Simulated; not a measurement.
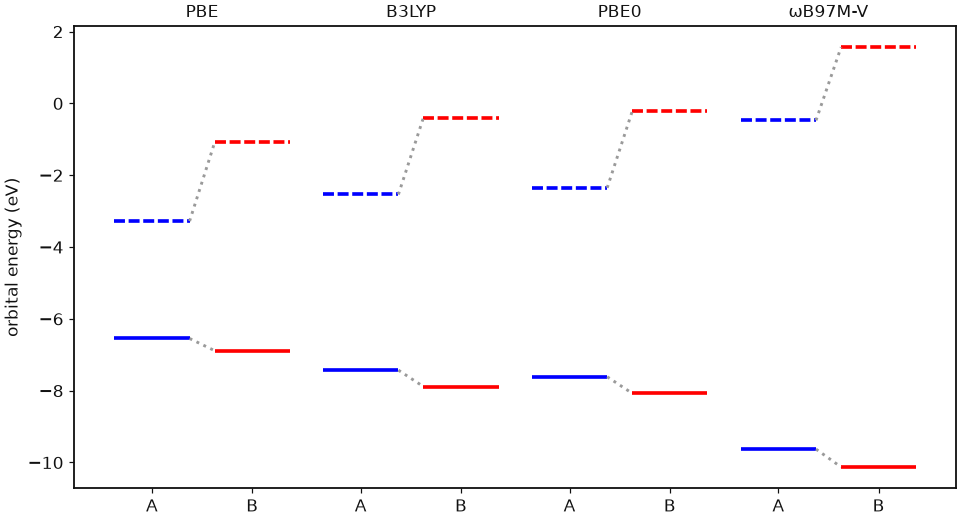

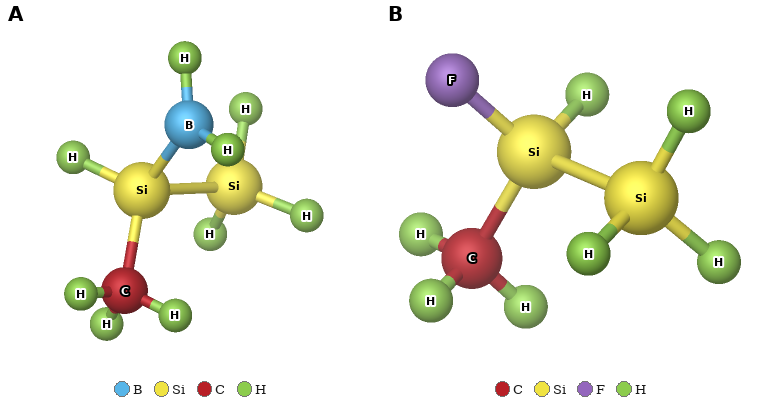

One change: A, CH₉BSi₂ (SMILES B[Si@H](C)[SiH3]), becomes B, CH₇FSi₂ (SMILES C[Si@@H](F)[SiH3]). BH₂ on Si is replaced by F. HOMO (solid) and LUMO (dashed) computed in def2-TZVPP at PBE0-D4/def2-TZVP geometries, both minima by their frequencies, gas phase. Empty levels above zero depend strongly on the basis.

### What does the change do to HOMO and LUMO?

PBE: the HOMO falls by 0.34 eV, the LUMO rises by 2.19 eV, and the separation goes from 3.27 to 5.80 eV. B3LYP: the HOMO falls by 0.46 eV, the LUMO rises by 2.14 eV, and the separation goes from 4.89 to 7.49 eV. PBE0: the HOMO falls by 0.46 eV, the LUMO rises by 2.13 eV, and the separation goes from 5.26 to 7.86 eV. ωB97M-V: the HOMO falls by 0.50 eV, the LUMO rises by 2.04 eV, and the separation goes from 9.15 to 11.69 eV.

### Do the functionals agree on the effect?

They agree on the direction for both levels; the HOMO shift lies between −0.50 and −0.34 eV and the LUMO shift between 2.04 and 2.19 eV, while the separations themselves differ by up to 5.9 eV between functionals.
